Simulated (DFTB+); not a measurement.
# C3H4S (methylthioacetylene) at DFTB2

Aim: the energy change on altering one bond length of C3H4S (methylthioacetylene) at DFTB2, from 2 runs. 

The results are computed with DFTB+ 25.1.

6 further runs of the same task are left out: 6 set aside as unsound or not needed.

## (1) The system as given

C3H4S: 8 atoms, total charge 0, spin state singlet. As SMILES, `C#CSC`. The shape is that of a GFN2-xTB optimisation.

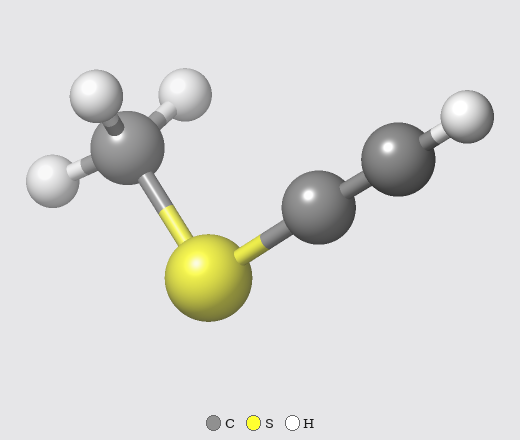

The structure, seen from a chosen angle (carbon grey, sulfur yellow, hydrogen white).

## (2) Energy and gradient at DFTB2

dftb_in.hsd

```
Geometry = GenFormat {
  8 C
  C S H
     1  1      2.057490     -0.349150      0.831330
     2  1      0.907180     -0.643760      0.651240
     3  2     -0.703140     -1.092440      0.410020
     4  1     -1.244460      0.342850     -0.579070
     5  3      3.059750     -0.082400      0.986700
     6  3     -1.133090      1.250480      0.006700
     7  3     -0.654050      0.399740     -1.488770
     8  3     -2.289690      0.174670     -0.818160
}

Hamiltonian = DFTB {
  SCC = Yes
  SlaterKosterFiles = Type2FileNames {
    Prefix = "slakos/"
    Separator = ""
    Suffix = ".spl"
    LowerCaseTypeName = Yes
  }
  MaxAngularMomentum = {
    C = "p"
    S = "d"
    H = "s"
  }
  SCCTolerance = 1e-08
  MaxSCCIterations = 300
  Filling = Fermi {
    Temperature [K] = 300
  }
  SpinPolarisation = Colinear {
    UnpairedElectrons = 0
  }
  SpinConstants = {
    ShellResolvedSpin = No
    C = -0.023
    S = -0.016
    H = -0.072
  }
}

Analysis = {
  PrintForces = Yes
}

Options = {
  WriteResultsTag = Yes
}

InputVersion = 25.1
```

On the command line:

```
$ dftb+ > output.log
```

Standard output:

```text
|  DFTB+ development version (commit: a23bfb2)

Reading input file 'dftb_in.hsd'
Parser version: 14

--------------------------------------------------------------------------------
Reading SK-files:
./slakos/cc.spl
./slakos/cs.spl
./slakos/ch.spl
./slakos/ss.spl
./slakos/sh.spl
./slakos/hh.spl
Done.

Processed input in HSD format written to 'dftb_pin.hsd'

Starting initialization...
--------------------------------------------------------------------------------
OpenMP threads:              1
Chosen random seed:          1682197677
Current stacksize:           unlimited
Mode:                        Static calculation
Self consistent charges:     Yes
SCC-tolerance:                 0.100000E-07
Max. scc iterations:                    300
Shell resolved Hubbard:      No
Spin polarisation:           Yes
Nr. of up electrons:            11.000000
Nr. of down electrons:          11.000000
Periodic boundaries:         No
Electronic solver:           Relatively robust
Mixer:                       Broyden mixer
Mixing parameter:                  0.200000
Nr. of chrg. vec. in memory:            300
Max. SCC-cycles:                        300
Electronic temperature:              0.950045E-03 H      0.258520E-01 eV
Initial charges:             Set automatically (system chrg:   0.000E+00)
Included shells:             C:  s, p
                             S:  s, p, d
                             H:  s
Spin coupling constants:     C   1(s)-1(s):  -0.230000E-01
                             C   1(s)-2(p):  -0.230000E-01
                             C   2(p)-1(s):  -0.230000E-01
                             C   2(p)-2(p):  -0.230000E-01
                             S   1(s)-1(s):  -0.160000E-01
                             S   1(s)-2(p):  -0.160000E-01
                             S   1(s)-3(d):  -0.160000E-01
                             S   2(p)-1(s):  -0.160000E-01
                             S   2(p)-2(p):  -0.160000E-01
                             S   2(p)-3(d):  -0.160000E-01
                             S   3(d)-1(s):  -0.160000E-01
                             S   3(d)-2(p):  -0.160000E-01
                             S   3(d)-3(d):  -0.160000E-01
                             H   1(s)-1(s):  -0.720000E-01
Extra options:
                             Mulliken analysis
                             Force calculation
Force type                   original

--------------------------------------------------------------------------------

***  Geometry step: 0

 iSCC Total electronic   Diff electronic      SCC error
    1   -0.92991406E+01    0.00000000E+00    0.49533744E+00
    2   -0.93007331E+01   -0.92991406E+01    0.45786832E-01
    3   -0.93019292E+01   -0.15924992E-02    0.31207025E-01
    4   -0.93025480E+01   -0.11960656E-02    0.13526693E-01
    5   -0.93025929E+01   -0.61888124E-03    0.35156235E-02
    6   -0.93025958E+01   -0.44828807E-04    0.38106250E-03
    7   -0.93025958E+01   -0.29362165E-05    0.12320217E-03
    8   -0.93025958E+01   -0.36653494E-07    0.20344185E-04
    9   -0.93025958E+01   -0.22628406E-08    0.20044485E-05
   10   -0.93025958E+01   -0.35177194E-10    0.97991732E-06
   11   -0.93025958E+01   -0.91482377E-12    0.31284904E-07
   12   -0.93025958E+01   -0.75495166E-12    0.46953283E-08

Total Energy:                       -9.0213250872 H         -245.4827 eV
Extrapolated to 0K:                 -9.0213250872 H         -245.4827 eV
Total Mermin free energy:           -9.0213250872 H         -245.4827 eV
Force related energy:               -9.0213250872 H         -245.4827 eV

--------------------------------------------------------------------------------
--------------------------------------------------------------------------------
SCC                                    +       0.01 ( 83.3%)       0.01 ( 83.3%)
--------------------------------------------------------------------------------
Missing                                +       0.00 ( 16.7%)       0.00 ( 16.7%)
Total                                  =       0.01 (100.0%)       0.01 (100.0%)
--------------------------------------------------------------------------------
```

detailed.out:

```text
Fermi distribution function

Calculation with static geometry

********************************************************************************
 iSCC Total electronic   Diff electronic      SCC error
   12   -0.93025958E+01   -0.75495166E-12    0.46953283E-08
********************************************************************************

 Total charge:    -0.00000000

 Atomic gross charges (e)
 Atom           Charge
    1      -0.22021489
    2       0.01222796
    3      -0.04715198
    4      -0.14443642
    5       0.16816270
    6       0.07788719
    7       0.07805372
    8       0.07547171

Nr. of electrons (up):     11.00000000
Atom populations (up)
 Atom       Population
    1       2.11010744
    2       1.99388602
    3       3.02357599
    4       2.07221821
    5       0.41591865
    6       0.46105640
    7       0.46097314
    8       0.46226414

l-shell populations (up)
 Atom Sh.   l       Population
    1   1   0       0.62690880
    1   2   1       1.48319864
    2   1   0       0.60398058
    2   2   1       1.38990544
    3   1   0       0.88750083
    3   2   1       2.06230077
    3   3   2       0.07377439
    4   1   0       0.64212900
    4   2   1       1.43008921
    5   1   0       0.41591865
    6   1   0       0.46105640
    7   1   0       0.46097314
    8   1   0       0.46226414

[... 86 lines left out ...]
Band energy:                        -4.4910641481 H         -122.2081 eV
[... 5 lines left out ...]
Spin  down
Fermi level:                        -0.1400729658 H           -3.8116 eV
Band energy:                        -4.4910641481 H         -122.2081 eV
TS:                                  0.0000000000 H            0.0000 eV
Band free energy (E-TS):            -4.4910641481 H         -122.2081 eV
Extrapolated E(0K):                 -4.4910641481 H         -122.2081 eV
Input / Output electrons (down):     11.0000000000     11.0000000000

Energy H0:                          -9.3073890641 H         -253.2669 eV
Energy SCC:                          0.0047932236 H            0.1304 eV
Energy SPIN:                         0.0000000000 H            0.0000 eV
Total Electronic energy:            -9.3025958406 H         -253.1365 eV
Repulsive energy:                    0.2812707534 H            7.6538 eV
Total energy:                       -9.0213250872 H         -245.4827 eV
Extrapolated to 0:                  -9.0213250872 H         -245.4827 eV
Total Mermin free energy:           -9.0213250872 H         -245.4827 eV
Force related energy:               -9.0213250872 H         -245.4827 eV

Non-constrained calculation

SCC converged

Total Forces
    1      0.018990632833      0.004178276110      0.003350180087
    2     -0.035941986892     -0.012151155234     -0.004061008721
    3      0.003617522920      0.001031377973      0.000588092953
[... 4 lines of this table left out ...]
    8     -0.006127887813      0.003276423101     -0.003805080205

Maximal derivative component:        0.359420E-01 au

Dipole moment:   -0.05040358    0.37592404   -0.23112551 au
Dipole moment:   -0.12811313    0.95550368   -0.58746250 Debye
```

Wall time 0.06 s (1 thread of AMD EPYC 9B45 (Zen 5), shared host).

## (3) The distorted shape, same level

mol.xyz

```xyz
8

C      1.968398    -1.075222     0.362735
C      0.818088    -1.369832     0.182645
S     -0.792232    -1.818512    -0.058575
C     -1.333552    -0.383222    -1.047665
H      2.970658    -0.808472     0.518105
H     -1.133090     1.250480     0.006700
H     -0.743142    -0.326332    -1.957365
H     -2.378782    -0.551402    -1.286755
```

dftb_in.hsd

```
Geometry = xyzFormat {
  <<< "mol.xyz"
}

Hamiltonian = DFTB {
  SCC = Yes
  SlaterKosterFiles = Type2FileNames {
    Prefix = "slakos/"
    Separator = ""
    Suffix = ".spl"
    LowerCaseTypeName = Yes
  }
  MaxAngularMomentum {
    C = "p"
    S = "d"
    H = "s"
  }
  Charge = 0
  SCCTolerance = 1e-08
  MaxSCCIterations = 300
  Filling = Fermi {
    Temperature [Kelvin] = 300
  }
  SpinPolarisation = Colinear {
    UnpairedElectrons = 0
  }
  SpinConstants {
    ShellResolvedSpin = No
    C = -0.023
    S = -0.016
    H = -0.072
  }
}

Analysis {
  PrintForces = Yes
}

Options {
  WriteResultsTag = Yes
}

ParserOptions {
  ParserVersion = 14
}
```

On the command line:

```
$ dftb+ > run.log
```

Standard output:

```text
|  DFTB+ development version (commit: a23bfb2)

Reading input file 'dftb_in.hsd'
Parser version: 14

--------------------------------------------------------------------------------
Reading SK-files:
./slakos/cc.spl
./slakos/cs.spl
./slakos/ch.spl
./slakos/ss.spl
./slakos/sh.spl
./slakos/hh.spl
Done.

Processed input in HSD format written to 'dftb_pin.hsd'

Starting initialization...
--------------------------------------------------------------------------------
OpenMP threads:              1
Chosen random seed:          1682197749
Current stacksize:           unlimited
Mode:                        Static calculation
Self consistent charges:     Yes
SCC-tolerance:                 0.100000E-07
Max. scc iterations:                    300
Shell resolved Hubbard:      No
Spin polarisation:           Yes
Nr. of up electrons:            11.000000
Nr. of down electrons:          11.000000
Periodic boundaries:         No
Electronic solver:           Relatively robust
Mixer:                       Broyden mixer
Mixing parameter:                  0.200000
Nr. of chrg. vec. in memory:            300
Max. SCC-cycles:                        300
Electronic temperature:              0.950045E-03 H      0.258520E-01 eV
Initial charges:             Set automatically (system chrg:   0.000E+00)
Included shells:             C:  s, p
                             S:  s, p, d
                             H:  s
Spin coupling constants:     C   1(s)-1(s):  -0.230000E-01
                             C   1(s)-2(p):  -0.230000E-01
                             C   2(p)-1(s):  -0.230000E-01
                             C   2(p)-2(p):  -0.230000E-01
                             S   1(s)-1(s):  -0.160000E-01
                             S   1(s)-2(p):  -0.160000E-01
                             S   1(s)-3(d):  -0.160000E-01
                             S   2(p)-1(s):  -0.160000E-01
                             S   2(p)-2(p):  -0.160000E-01
                             S   2(p)-3(d):  -0.160000E-01
                             S   3(d)-1(s):  -0.160000E-01
                             S   3(d)-2(p):  -0.160000E-01
                             S   3(d)-3(d):  -0.160000E-01
                             H   1(s)-1(s):  -0.720000E-01
Extra options:
                             Mulliken analysis
                             Force calculation
Force type                   original

--------------------------------------------------------------------------------

***  Geometry step: 0

 iSCC Total electronic   Diff electronic      SCC error
    1   -0.91724036E+01    0.00000000E+00    0.48299549E+00
    2   -0.91360916E+01   -0.91724036E+01    0.27484618E+00
    3   -0.91775655E+01    0.36311937E-01    0.57302401E-01
    4   -0.91797657E+01   -0.41473825E-01    0.19024741E-01
    5   -0.91799266E+01   -0.22002762E-02    0.80046466E-02
    6   -0.91799268E+01   -0.16086057E-03    0.62658697E-02
    7   -0.91799524E+01   -0.22274869E-06    0.73940926E-03
    8   -0.91799527E+01   -0.25597827E-04    0.42594978E-03
    9   -0.91799528E+01   -0.25860914E-06    0.14668828E-03
   10   -0.91799528E+01   -0.94303312E-07    0.67623330E-04
   11   -0.91799528E+01   -0.11024488E-07    0.10927552E-04
   12   -0.91799528E+01   -0.25875586E-08    0.46943932E-05
   13   -0.91799528E+01   -0.55818461E-10    0.72868842E-07
   14   -0.91799528E+01   -0.12819967E-10    0.92698893E-09

Total Energy:                       -8.9029284227 H         -242.2610 eV
Extrapolated to 0K:                 -8.9029284227 H         -242.2610 eV
Total Mermin free energy:           -8.9029284227 H         -242.2610 eV
Force related energy:               -8.9029284227 H         -242.2610 eV

--------------------------------------------------------------------------------
--------------------------------------------------------------------------------
SCC                                    +       0.01 ( 86.4%)       0.02 (100.0%)
--------------------------------------------------------------------------------
Missing                                +       0.00 ( 13.6%)       0.00 (  0.0%)
Total                                  =       0.01 (100.0%)       0.02 (100.0%)
--------------------------------------------------------------------------------
```

detailed.out:

```text
Fermi distribution function

Calculation with static geometry

********************************************************************************
 iSCC Total electronic   Diff electronic      SCC error
   14   -0.91799528E+01   -0.12819967E-10    0.92698893E-09
********************************************************************************

 Total charge:    -0.00000000

 Atomic gross charges (e)
 Atom           Charge
    1      -0.20065816
    2       0.01461231
    3      -0.00875588
    4      -0.10994797
    5       0.17101408
    6      -0.05173158
    7       0.09684380
    8       0.08862340

Nr. of electrons (up):     11.00000000
Atom populations (up)
 Atom       Population
    1       2.10032908
    2       1.99269384
    3       3.00437794
    4       2.05497399
    5       0.41449296
    6       0.52586579
    7       0.45157810
    8       0.45568830

l-shell populations (up)
 Atom Sh.   l       Population
    1   1   0       0.62752876
    1   2   1       1.47280032
    2   1   0       0.60323164
    2   2   1       1.38946220
    3   1   0       0.88836239
    3   2   1       2.02003800
    3   3   2       0.09597754
    4   1   0       0.68228980
    4   2   1       1.37268418
    5   1   0       0.41449296
    6   1   0       0.52586579
    7   1   0       0.45157810
    8   1   0       0.45568830

[... 86 lines left out ...]
Band energy:                        -4.4796217121 H         -121.8967 eV
[... 5 lines left out ...]
Spin  down
Fermi level:                        -0.1813159259 H           -4.9339 eV
Band energy:                        -4.4796217121 H         -121.8967 eV
TS:                                  0.0000000000 H            0.0000 eV
Band free energy (E-TS):            -4.4796217121 H         -121.8967 eV
Extrapolated E(0K):                 -4.4796217121 H         -121.8967 eV
Input / Output electrons (down):     11.0000000000     11.0000000000

Energy H0:                          -9.1845951050 H         -249.9255 eV
Energy SCC:                          0.0046423174 H            0.1263 eV
Energy SPIN:                         0.0000000000 H            0.0000 eV
Total Electronic energy:            -9.1799527876 H         -249.7992 eV
Repulsive energy:                    0.2770243649 H            7.5382 eV
Total energy:                       -8.9029284227 H         -242.2610 eV
Extrapolated to 0:                  -8.9029284227 H         -242.2610 eV
Total Mermin free energy:           -8.9029284227 H         -242.2610 eV
Force related energy:               -8.9029284227 H         -242.2610 eV

Non-constrained calculation

SCC converged

Total Forces
    1      0.018614160413      0.003765780319      0.003266661302
    2     -0.035381620820     -0.014498809189     -0.005283906268
    3     -0.002845432307      0.028430033207     -0.009373644373
[... 4 lines of this table left out ...]
    8     -0.010456457558      0.008772959186     -0.000272979004

Maximal derivative component:        0.538681E-01 au

Dipole moment:    0.10278879   -0.05598679   -0.32078851 au
Dipole moment:    0.26126307   -0.14230425   -0.81536313 Debye
```

Wall time 0.06 s (1 thread of AMD EPYC 9B45 (Zen 5), shared host).

## (4) Outcome

At DFTB2:

| quantity | value |
| --- | --- |
| first shape: total energy | -9.02133 Eh |
| first shape: dipole moment | 1.13 D |
| first shape: HOMO energy | -5.80 eV |
| first shape: LUMO energy | -1.82 eV |
| first shape: HOMO–LUMO gap | 3.98 eV |
| first shape: largest force on an atom | 1.962 eV/Å |
| distorted shape: total energy | -8.90293 Eh |
| distorted shape: dipole moment | 0.87 D |
| distorted shape: HOMO energy | -6.01 eV |
| distorted shape: LUMO energy | -3.85 eV |
| distorted shape: HOMO–LUMO gap | 2.16 eV |
| distorted shape: largest force on an atom | 3.393 eV/Å |
| energy change with the C4–H6 bond stretched from 1.086 to 1.955 Å | 3.222 eV |

**Reading.** With the C4–H6 bond stretched from 1.086 to 1.955 Å the energy rises by 3.22 eV (74 kcal/mol). The first shape isn't relaxed at this level, so the change isn't measured from a minimum. The largest force (first shape) is 1.96 eV/Å: the shape isn't a stationary point for this species at this level. The dipole (first shape) comes from point charges on the atoms alone, without atomic dipoles, so it is partial. Mulliken charges (first shape) run from -0.22 on C1 to +0.17 on H5. The dipole (distorted shape) comes from point charges on the atoms alone, without atomic dipoles, so it is partial. Mulliken charges (distorted shape) run from -0.20 on C1 to +0.17 on H5.
